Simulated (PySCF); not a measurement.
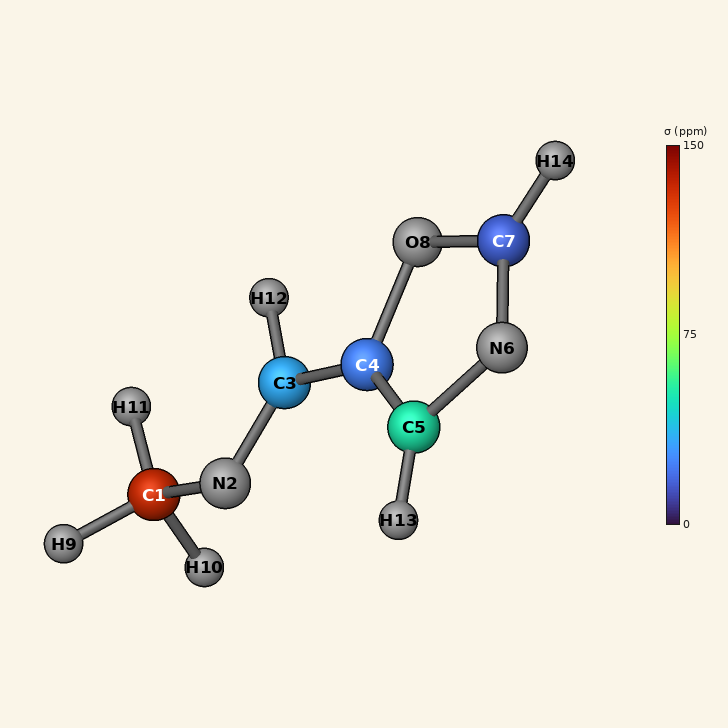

Atoms are coloured by their isotropic NMR shieldings (C only, the others grey). Geometry: a distorted geometry made from a computed GFN2-xTB structure, not a minimum. Method: GIAO PBE0/pcSseg-1 NMR shielding, non-relativistic, gas phase (PySCF 2.14.0).

Give the isotropic NMR shieldings of the C atoms atom by atom.

| atom | σ (ppm) |
| --- | --- |
| C1 | 133.0 |
| C3 | 34.4 |
| C4 | 24.4 |
| C5 | 52.4 |
| C7 | 18.1 |

The PBE0/pcSseg-1 NMR shielding run behind this (14 atoms in its input) needed 26 s of wall time on one thread (processor not recorded).
